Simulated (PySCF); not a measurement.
# W: excitation energies in def2-TZVPPD with ECP60, part 2 of 4

Aim: the excitation energy of tungsten from differences of total energies, at each level of theory, and how far each lands from the tabulated value where there is one.

PySCF 2.14.0; def2-TZVPPD with ECP60, a scalar-relativistic core potential. The scripts are equivalent inputs of a driver's runs.

## Step 3: W [Xe] 4f14 5d6, continued

MP2 (valence):

The input, input.py:

```python
from pyscf import gto, scf, dft, mp, cc
import basis_set_exchange as bse
txt = bse.get_basis("def2-TZVPPD", elements=["W"], fmt="nwchem", header=False)
cut = txt.index("\nECP")
mol = gto.M(atom="W 0 0 0", charge=0, spin=4, symmetry="D2h",
            basis=gto.basis.parse(txt[:cut]),
            ecp={"W": gto.basis.parse_ecp(txt[cut:])})
mf = scf.UHF(mol)
mf.irrep_nelec = {'Ag': (3, 1), 'B1g': (1, 1), 'B2g': (1, 0), 'B3g': (1, 0), 'B1u': (1, 1), 'B2u': (1, 1), 'B3u': (1, 1)}
mf.kernel()
mp.UMP2(mf, frozen=4).kernel()
```

The driver printed no log here.

It used 0.1 s of CPU time after the integrals (shared host).

With 6 electrons correlated, the MP2 correlation energy is -0.10763 hartree (-0.05603 same spin, -0.05160 opposite spin); the SCS form gives -0.08059. Largest pairs of shells: 5d-5d -0.1076.

MP2 (valence and next inner shell):

Changes to input.py:

```diff
@@ -10,2 +10,2 @@
 mf.kernel()
-mp.UMP2(mf, frozen=4).kernel()
+mp.UMP2(mf, frozen=0).kernel()
```

The driver printed no log here.

It used 0.15 s of CPU time after the integrals (shared host).

With 14 electrons correlated, the MP2 correlation energy is -0.32955 hartree (-0.11915 same spin, -0.21040 opposite spin); the SCS form gives -0.29220. Largest pairs of shells: 5p-5d -0.1247, 5d-5d -0.1076, 5p-5p -0.0619, 5s-5p -0.0200, 5s-5d -0.0122.

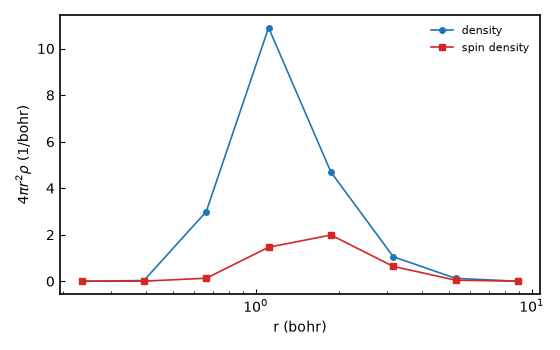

Radial density 4πr²ρ of W at UHF, the electrons outside the core potential, at 8 stored radii joined by straight lines.

## Step 4: W [Xe] 4f14 5d3 6s2 7s1

UHF:

input.py, as its differences from that of step 3:

```diff
@@ -8,4 +8,3 @@
 mf = scf.UHF(mol)
-mf.irrep_nelec = {'Ag': (3, 1), 'B1g': (1, 1), 'B2g': (1, 0), 'B3g': (1, 0), 'B1u': (1, 1), 'B2u': (1, 1), 'B3u': (1, 1)}
+mf.irrep_nelec = {'Ag': (3, 2), 'B1g': (1, 0), 'B2g': (1, 0), 'B3g': (1, 0), 'B1u': (1, 1), 'B2u': (1, 1), 'B3u': (1, 1)}
 mf.kernel()
-mp.UMP2(mf, frozen=0).kernel()
```

The program printed:

```text
damping factor = 0
level_shift factor = 0
DIIS = <class 'pyscf.scf.diis.CDIIS'>
diis_start_cycle = 1
diis_space = 10
diis_damp = 0
SCF conv_tol = 1e-09
SCF conv_tol_grad = None
number electrons alpha = 9  beta = 5
cycle= 1 E= -66.0299878012955  delta_E= -0.00619  |g|= 0.0258  |ddm|= 0.0388
cycle= 2 E= -66.030206099292  delta_E= -0.000218  |g|= 0.00507  |ddm|= 0.00826
cycle= 3 E= -66.0302155769225  delta_E= -9.48e-06  |g|= 0.000249  |ddm|= 0.00478
cycle= 4 E= -66.0302156545543  delta_E= -7.76e-08  |g|= 6.4e-05  |ddm|= 0.00102
cycle= 5 E= -66.0302156599168  delta_E= -5.36e-09  |g|= 1.23e-05  |ddm|= 0.00044
cycle= 6 E= -66.0302156602766  delta_E= -3.6e-10  |g|= 1.88e-06  |ddm|= 0.000148
converged SCF energy = -66.0302156602766  <S^2> = 6.0051641  2S+1 = 5.0020652
```

CPU time 0.49 s on a shared host, the integrals not counted.

Orbital energies by shell (radii are means over both spins):

```csv
shell,electrons,mean orbital energy (eV),spread (eV),rms radius (bohr)
5s α,1,-99.693,0,1.16
5s β,1,-96.045,0,1.16
5p α,3,-58.697,0,1.35
5p β,3,-53.443,0,1.35
5d α,3,-14.617,0,2.01
6s α,1,-10.901,0,3.29
6s β,1,-8.657,0,3.29
7s α,1,-0.509,0,5.70
```

⟨S²⟩ = 6.005, ⟨L²⟩ = 12.05.

Energies and moments cover only the electrons outside the core potential. Spin-orbit coupling, absent here, splits the open shell strongly.

LDA:

Changes to input.py:

```diff
@@ -7,3 +7,3 @@
             ecp={"W": gto.basis.parse_ecp(txt[cut:])})
-mf = scf.UHF(mol)
+mf = dft.UKS(mol, xc="LDA,VWN")
 mf.irrep_nelec = {'Ag': (3, 2), 'B1g': (1, 0), 'B2g': (1, 0), 'B3g': (1, 0), 'B1u': (1, 1), 'B2u': (1, 1), 'B3u': (1, 1)}
```

The program printed:

```text
damping factor = 0
level_shift factor = 0
DIIS = <class 'pyscf.scf.diis.CDIIS'>
diis_start_cycle = 1
diis_space = 10
diis_damp = 0
SCF conv_tol = 1e-09
SCF conv_tol_grad = None
number electrons alpha = 9  beta = 5
XC functionals = LDA,VWN
    P. A. M. Dirac.,  Math. Proc. Cambridge Philos. Soc. 26, 376 (1930)
    F. Bloch.,  Z. Phys. 57, 545 (1929)
    S. H. Vosko, L. Wilk, and M. Nusair.,  Can. J. Phys. 58, 1200 (1980)
cycle= 1 E= -66.4697357096429  delta_E= -0.00775  |g|= 0.0141  |ddm|= 0.826
cycle= 2 E= -66.4697881481906  delta_E= -5.24e-05  |g|= 0.00894  |ddm|= 0.0729
cycle= 3 E= -66.4698259957855  delta_E= -3.78e-05  |g|= 0.000244  |ddm|= 0.0327
cycle= 4 E= -66.4698260272483  delta_E= -3.15e-08  |g|= 1.23e-05  |ddm|= 0.00103
cycle= 5 E= -66.4698260273436  delta_E= -9.53e-11  |g|= 4.89e-07  |ddm|= 6.86e-05
converged SCF energy = -66.4698260273436  <S^2> = 6.0003368  2S+1 = 5.0001347
```

CPU time 0.54 s on a shared host, the integrals not counted.

Energies and moments cover only the electrons outside the core potential. Spin-orbit coupling, absent here, splits the open shell strongly. At LDA the highest occupied level has a positive energy, a sign that the basis describes that shell poorly.

PBE:

Changes to input.py:

```diff
@@ -7,3 +7,3 @@
             ecp={"W": gto.basis.parse_ecp(txt[cut:])})
-mf = dft.UKS(mol, xc="LDA,VWN")
+mf = dft.UKS(mol, xc="PBE")
 mf.irrep_nelec = {'Ag': (3, 2), 'B1g': (1, 0), 'B2g': (1, 0), 'B3g': (1, 0), 'B1u': (1, 1), 'B2u': (1, 1), 'B3u': (1, 1)}
```

The program printed:

```text
damping factor = 0
level_shift factor = 0
DIIS = <class 'pyscf.scf.diis.CDIIS'>
diis_start_cycle = 1
diis_space = 10
diis_damp = 0
SCF conv_tol = 1e-09
SCF conv_tol_grad = None
number electrons alpha = 9  beta = 5
XC functionals = PBE
    J. P. Perdew, K. Burke, and M. Ernzerhof.,  Phys. Rev. Lett. 77, 3865 (1996)
    J. P. Perdew, K. Burke, and M. Ernzerhof.,  Phys. Rev. Lett. 78, 1396 (1997)
    J. P. Perdew, K. Burke, and M. Ernzerhof.,  Phys. Rev. Lett. 77, 3865 (1996)
    J. P. Perdew, K. Burke, and M. Ernzerhof.,  Phys. Rev. Lett. 78, 1396 (1997)
cycle= 1 E= -66.6461418876091  delta_E= -0.00697  |g|= 0.01  |ddm|= 0.782
cycle= 2 E= -66.6461769927865  delta_E= -3.51e-05  |g|= 0.0059  |ddm|= 0.0503
cycle= 3 E= -66.6461931672491  delta_E= -1.62e-05  |g|= 0.000325  |ddm|= 0.0221
cycle= 4 E= -66.6461932267469  delta_E= -5.95e-08  |g|= 1.67e-05  |ddm|= 0.00162
cycle= 5 E= -66.6461932269388  delta_E= -1.92e-10  |g|= 1.08e-06  |ddm|= 0.0001
converged SCF energy = -66.6461932269388  <S^2> = 6.000858  2S+1 = 5.0003432
```

CPU time 0.97 s on a shared host, the integrals not counted.

Energies and moments cover only the electrons outside the core potential. Spin-orbit coupling, absent here, splits the open shell strongly. At PBE the highest occupied level has a positive energy, a sign that the basis describes that shell poorly.

PBE0:

Changes to input.py:

```diff
@@ -7,3 +7,3 @@
             ecp={"W": gto.basis.parse_ecp(txt[cut:])})
-mf = dft.UKS(mol, xc="PBE")
+mf = dft.UKS(mol, xc="PBE0")
 mf.irrep_nelec = {'Ag': (3, 2), 'B1g': (1, 0), 'B2g': (1, 0), 'B3g': (1, 0), 'B1u': (1, 1), 'B2u': (1, 1), 'B3u': (1, 1)}
```

The program printed:

```text
damping factor = 0
level_shift factor = 0
DIIS = <class 'pyscf.scf.diis.CDIIS'>
diis_start_cycle = 1
diis_space = 10
diis_damp = 0
SCF conv_tol = 1e-09
SCF conv_tol_grad = None
number electrons alpha = 9  beta = 5
XC functionals = PBE0
    C. Adamo and V. Barone.,  J. Chem. Phys. 110, 6158 (1999)
    M. Ernzerhof and G. E. Scuseria.,  J. Chem. Phys. 110, 5029 (1999)
cycle= 1 E= -66.6062714930713  delta_E= -0.00481  |g|= 0.0115  |ddm|= 0.58
cycle= 2 E= -66.6063662032899  delta_E= -9.47e-05  |g|= 0.00458  |ddm|= 0.0387
cycle= 3 E= -66.6063753307427  delta_E= -9.13e-06  |g|= 0.000639  |ddm|= 0.0209
cycle= 4 E= -66.606375683582  delta_E= -3.53e-07  |g|= 2.48e-05  |ddm|= 0.0035
cycle= 5 E= -66.6063756846436  delta_E= -1.06e-09  |g|= 5.9e-07  |ddm|= 0.00031
cycle= 6 E= -66.6063756846428  delta_E= 7.39e-13  |g|= 2.88e-08  |ddm|= 3.32e-06
converged SCF energy = -66.6063756846428  <S^2> = 6.0014736  2S+1 = 5.0005894
```

It used 1.4 s of CPU time after the integrals (shared host).

r2SCAN:

Changes to input.py:

```diff
@@ -7,3 +7,3 @@
             ecp={"W": gto.basis.parse_ecp(txt[cut:])})
-mf = dft.UKS(mol, xc="PBE0")
+mf = dft.UKS(mol, xc="R2SCAN")
 mf.irrep_nelec = {'Ag': (3, 2), 'B1g': (1, 0), 'B2g': (1, 0), 'B3g': (1, 0), 'B1u': (1, 1), 'B2u': (1, 1), 'B3u': (1, 1)}
```

The program printed:

```text
damping factor = 0
level_shift factor = 0
DIIS = <class 'pyscf.scf.diis.CDIIS'>
diis_start_cycle = 1
diis_space = 10
diis_damp = 0
SCF conv_tol = 1e-09
SCF conv_tol_grad = None
number electrons alpha = 9  beta = 5
XC functionals = R2SCAN
    J. W. Furness, A. D. Kaplan, J. Ning, J. P. Perdew, and J. Sun.,  J. Phys. Chem. Lett. 11, 8208-8215 (2020)
    J. W. Furness, A. D. Kaplan, J. Ning, J. P. Perdew, and J. Sun.,  J. Phys. Chem. Lett. 11, 9248-9248 (2020)
    J. W. Furness, A. D. Kaplan, J. Ning, J. P. Perdew, and J. Sun.,  J. Phys. Chem. Lett. 11, 8208-8215 (2020)
    J. W. Furness, A. D. Kaplan, J. Ning, J. P. Perdew, and J. Sun.,  J. Phys. Chem. Lett. 11, 9248-9248 (2020)
cycle= 1 E= -66.6430498084475  delta_E= -0.00517  |g|= 0.00903  |ddm|= 0.622
cycle= 2 E= -66.6430872333353  delta_E= -3.74e-05  |g|= 0.00323  |ddm|= 0.0298
cycle= 3 E= -66.6430918500394  delta_E= -4.62e-06  |g|= 0.00076  |ddm|= 0.0133
cycle= 4 E= -66.6430921581323  delta_E= -3.08e-07  |g|= 2.98e-05  |ddm|= 0.0034
cycle= 5 E= -66.6430921597745  delta_E= -1.64e-09  |g|= 3.78e-06  |ddm|= 0.000364
cycle= 6 E= -66.6430921597932  delta_E= -1.87e-11  |g|= 2.08e-07  |ddm|= 3.83e-05
converged SCF energy = -66.6430921597932  <S^2> = 6.0031567  2S+1 = 5.0012625
```

It used 2.2 s of CPU time after the integrals (shared host).

Energies and moments cover only the electrons outside the core potential. Spin-orbit coupling, absent here, splits the open shell strongly. At r2SCAN the highest occupied level has a positive energy, a sign that the basis describes that shell poorly.

TPSSh:

Changes to input.py:

```diff
@@ -7,3 +7,3 @@
             ecp={"W": gto.basis.parse_ecp(txt[cut:])})
-mf = dft.UKS(mol, xc="R2SCAN")
+mf = dft.UKS(mol, xc="TPSSH")
 mf.irrep_nelec = {'Ag': (3, 2), 'B1g': (1, 0), 'B2g': (1, 0), 'B3g': (1, 0), 'B1u': (1, 1), 'B2u': (1, 1), 'B3u': (1, 1)}
```

The program printed:

```text
damping factor = 0
level_shift factor = 0
DIIS = <class 'pyscf.scf.diis.CDIIS'>
diis_start_cycle = 1
diis_space = 10
diis_damp = 0
SCF conv_tol = 1e-09
SCF conv_tol_grad = None
number electrons alpha = 9  beta = 5
XC functionals = TPSSH
    V. N. Staroverov, G. E. Scuseria, J. Tao, and J. P. Perdew.,  J. Chem. Phys. 119, 12129 (2003)
cycle= 1 E= -66.6003460427836  delta_E= -0.00519  |g|= 0.00923  |ddm|= 0.529
cycle= 2 E= -66.600400768555  delta_E= -5.47e-05  |g|= 0.00384  |ddm|= 0.0337
cycle= 3 E= -66.6004070083945  delta_E= -6.24e-06  |g|= 0.000688  |ddm|= 0.0165
cycle= 4 E= -66.6004072712484  delta_E= -2.63e-07  |g|= 1.04e-05  |ddm|= 0.00297
cycle= 5 E= -66.6004072713296  delta_E= -8.12e-11  |g|= 7.45e-07  |ddm|= 7.33e-05
converged SCF energy = -66.6004072713296  <S^2> = 6.0014604  2S+1 = 5.0005841
```

CPU time 2.6 s on a shared host, the integrals not counted.

Energies and moments cover only the electrons outside the core potential. Spin-orbit coupling, absent here, splits the open shell strongly. At TPSSh the highest occupied level has a positive energy, a sign that the basis describes that shell poorly.

B97-3:

Changes to input.py:

```diff
@@ -7,3 +7,3 @@
             ecp={"W": gto.basis.parse_ecp(txt[cut:])})
-mf = dft.UKS(mol, xc="TPSSH")
+mf = dft.UKS(mol, xc="HYB_GGA_XC_B97_3")
 mf.irrep_nelec = {'Ag': (3, 2), 'B1g': (1, 0), 'B2g': (1, 0), 'B3g': (1, 0), 'B1u': (1, 1), 'B2u': (1, 1), 'B3u': (1, 1)}
```

The program printed:

```text
damping factor = 0
level_shift factor = 0
DIIS = <class 'pyscf.scf.diis.CDIIS'>
diis_start_cycle = 1
diis_space = 10
diis_damp = 0
SCF conv_tol = 1e-09
SCF conv_tol_grad = None
number electrons alpha = 9  beta = 5
XC functionals = HYB_GGA_XC_B97_3
    T. W. Keal and D. J. Tozer.,  J. Chem. Phys. 123, 121103 (2005)
cycle= 1 E= -66.6341711504878  delta_E= -0.00469  |g|= 0.0129  |ddm|= 0.645
cycle= 2 E= -66.6342562015813  delta_E= -8.51e-05  |g|= 0.00572  |ddm|= 0.034
cycle= 3 E= -66.6342698105355  delta_E= -1.36e-05  |g|= 0.00039  |ddm|= 0.0243
cycle= 4 E= -66.6342699242824  delta_E= -1.14e-07  |g|= 2.09e-05  |ddm|= 0.00103
cycle= 5 E= -66.6342699245295  delta_E= -2.47e-10  |g|= 1.28e-06  |ddm|= 0.000121
converged SCF energy = -66.6342699245295  <S^2> = 6.0013524  2S+1 = 5.0005409
```

CPU time 1.3 s on a shared host, the integrals not counted.

Energies and moments cover only the electrons outside the core potential. Spin-orbit coupling, absent here, splits the open shell strongly. At B97-3 the highest occupied level has a positive energy, a sign that the basis describes that shell poorly.

LC-wPBE:

Changes to input.py:

```diff
@@ -7,3 +7,3 @@
             ecp={"W": gto.basis.parse_ecp(txt[cut:])})
-mf = dft.UKS(mol, xc="HYB_GGA_XC_B97_3")
+mf = dft.UKS(mol, xc="LC_WPBE")
 mf.irrep_nelec = {'Ag': (3, 2), 'B1g': (1, 0), 'B2g': (1, 0), 'B3g': (1, 0), 'B1u': (1, 1), 'B2u': (1, 1), 'B3u': (1, 1)}
```

The program printed:

```text
damping factor = 0
level_shift factor = 0
DIIS = <class 'pyscf.scf.diis.CDIIS'>
diis_start_cycle = 1
diis_space = 10
diis_damp = 0
SCF conv_tol = 1e-09
SCF conv_tol_grad = None
number electrons alpha = 9  beta = 5
XC functionals = LC_WPBE
    O. A. Vydrov and G. E. Scuseria.,  J. Chem. Phys. 125, 234109 (2006)
cycle= 1 E= -66.6193154160242  delta_E= -0.00422  |g|= 0.0174  |ddm|= 0.622
cycle= 2 E= -66.6195676815582  delta_E= -0.000252  |g|= 0.00498  |ddm|= 0.0562
cycle= 3 E= -66.6195963851627  delta_E= -2.87e-05  |g|= 0.00151  |ddm|= 0.0352
cycle= 4 E= -66.6196011258877  delta_E= -4.74e-06  |g|= 0.000316  |ddm|= 0.0145
cycle= 5 E= -66.6196014074207  delta_E= -2.82e-07  |g|= 1.26e-05  |ddm|= 0.0053
cycle= 6 E= -66.6196014076235  delta_E= -2.03e-10  |g|= 1.34e-06  |ddm|= 0.00016
converged SCF energy = -66.6196014076235  <S^2> = 6.0019695  2S+1 = 5.0007877
```

It used 2.1 s of CPU time after the integrals (shared host).

wB97X:

Changes to input.py:

```diff
@@ -7,3 +7,3 @@
             ecp={"W": gto.basis.parse_ecp(txt[cut:])})
-mf = dft.UKS(mol, xc="LC_WPBE")
+mf = dft.UKS(mol, xc="WB97X")
 mf.irrep_nelec = {'Ag': (3, 2), 'B1g': (1, 0), 'B2g': (1, 0), 'B3g': (1, 0), 'B1u': (1, 1), 'B2u': (1, 1), 'B3u': (1, 1)}
```

The program printed:

```text
damping factor = 0
level_shift factor = 0
DIIS = <class 'pyscf.scf.diis.CDIIS'>
diis_start_cycle = 1
diis_space = 10
diis_damp = 0
SCF conv_tol = 1e-09
SCF conv_tol_grad = None
number electrons alpha = 9  beta = 5
XC functionals = WB97X
    J.-D. Chai and M. Head-Gordon.,  J. Chem. Phys. 128, 084106 (2008)
cycle= 1 E= -66.6247237449017  delta_E= -0.00494  |g|= 0.0165  |ddm|= 0.678
cycle= 2 E= -66.6249299236021  delta_E= -0.000206  |g|= 0.00508  |ddm|= 0.0389
cycle= 3 E= -66.6249485768214  delta_E= -1.87e-05  |g|= 0.00123  |ddm|= 0.0311
cycle= 4 E= -66.6249521717576  delta_E= -3.59e-06  |g|= 0.000315  |ddm|= 0.0125
cycle= 5 E= -66.6249525019189  delta_E= -3.3e-07  |g|= 3.61e-05  |ddm|= 0.00579
cycle= 6 E= -66.6249525047733  delta_E= -2.85e-09  |g|= 2.54e-06  |ddm|= 0.000657
cycle= 7 E= -66.62495250478  delta_E= -6.72e-12  |g|= 1.02e-07  |ddm|= 3.46e-05
converged SCF energy = -66.62495250478  <S^2> = 6.0011657  2S+1 = 5.0004663
```

CPU time 2.1 s on a shared host, the integrals not counted.

## Step 5: W [Xe] 4f14 5d3 6s2 7s1, continued

MP2 (valence):

input.py, as its differences from that of step 4:

```diff
@@ -7,4 +7,5 @@
             ecp={"W": gto.basis.parse_ecp(txt[cut:])})
-mf = dft.UKS(mol, xc="WB97X")
+mf = scf.UHF(mol)
 mf.irrep_nelec = {'Ag': (3, 2), 'B1g': (1, 0), 'B2g': (1, 0), 'B3g': (1, 0), 'B1u': (1, 1), 'B2u': (1, 1), 'B3u': (1, 1)}
 mf.kernel()
+mp.UMP2(mf, frozen=4).kernel()
```

No log was kept for this step.

It used 0.13 s of CPU time after the integrals (shared host).

With 6 electrons correlated, the MP2 correlation energy is -0.08512 hartree (-0.03402 same spin, -0.05110 opposite spin); the SCS form gives -0.07266. Largest pairs of shells: 5d-6s -0.0351, 6s-6s -0.0188, 5d-5d -0.0135, 6s-7s -0.0126, 5d-7s -0.0050.

MP2 (valence and next inner shell):

Changes to input.py:

```diff
@@ -10,2 +10,2 @@
 mf.kernel()
-mp.UMP2(mf, frozen=4).kernel()
+mp.UMP2(mf, frozen=0).kernel()
```

This step left no log, only its results.

CPU time 0.18 s on a shared host, the integrals not counted.

With 14 electrons correlated, the MP2 correlation energy is -0.31116 hartree (-0.09965 same spin, -0.21151 opposite spin); the SCS form gives -0.28703. Largest pairs of shells: 5p-5p -0.0789, 5p-5d -0.0775, 5d-6s -0.0351, 5p-6s -0.0327, 5s-5p -0.0202.

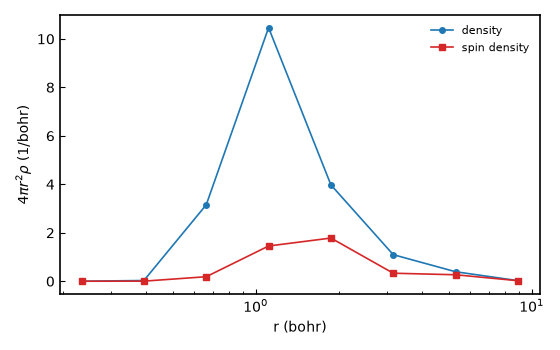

Radial density 4πr²ρ of W at UHF, the electrons outside the core potential, at 8 stored radii joined by straight lines.

(Continued in part 3 of 4.)
